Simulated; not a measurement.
# Layer-resolved density of states of 1T-MnSe₂ bilayer

The density of states of 1T-MnSe₂ bilayer, projected onto the atoms of each layer (LDA, 24 × 24 k-points in the plane). Symbols along the top name the layers, the dashed line is the Fermi level. The brightest or darkest 1 % of values share one colour.

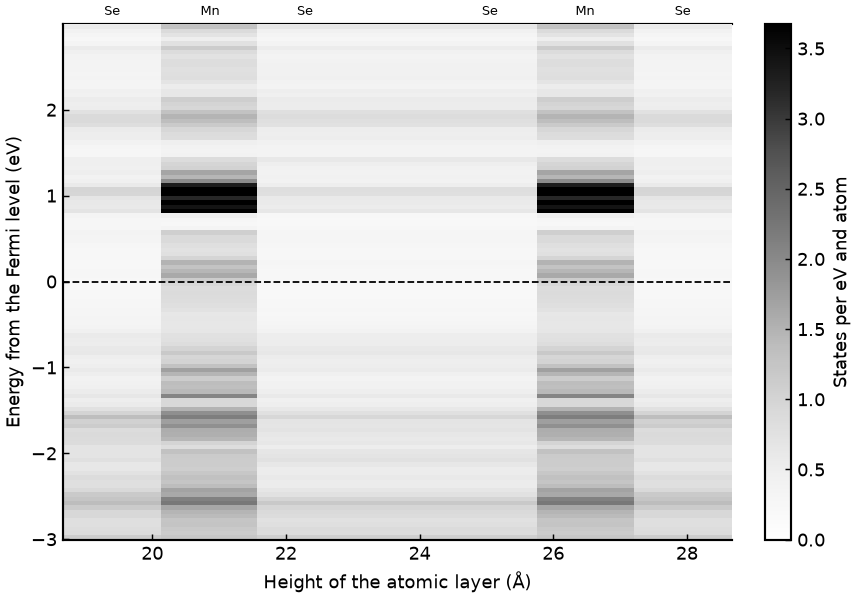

Within 1 eV of the Fermi level the Mn layers at 20.9 and 26.5 Å have the most states, 1.18 per eV and atom, and the Se layers at 22.3 and 25.1 Å the fewest, 0.36. The sheet is a model: the run doesn't tell whether it can be made.

Values given without a source come from calculations.

Measured cost: 5.7 min on 4 threads of Arm Neoverse V1, shared host (SCF, bands and DOS, LDA, spin-polarised, MnSe2, 6 atoms, k-mesh 24×24×1, cutoff 420 eV).
